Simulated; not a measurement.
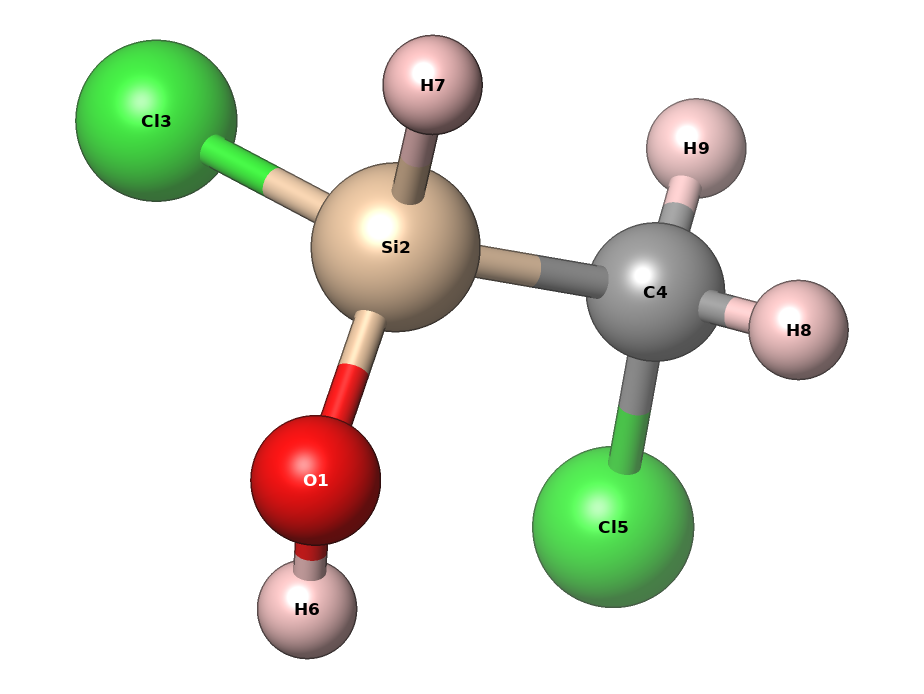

Atoms fade into the background with distance from the viewer. The geometry was computed by an optimisation with PBE0-D4/def2-TZVP. No frequency run is at hand to confirm it as a minimum.

Question: Find the stereocentres and stereogenic double bonds.

Answer: Centres: Si2.

Question: What are the Cahn–Ingold–Prelog descriptors?

Answer: Si2: R (priorities Cl3 > O1 > C4 > H7).

Time and hardware: the PBE0-D4/def2-TZVP relaxation behind this (9 atoms in its input) took 55 s on 4 threads of Arm Neoverse N1. The host was shared, so the time is rough. The program was a development build.
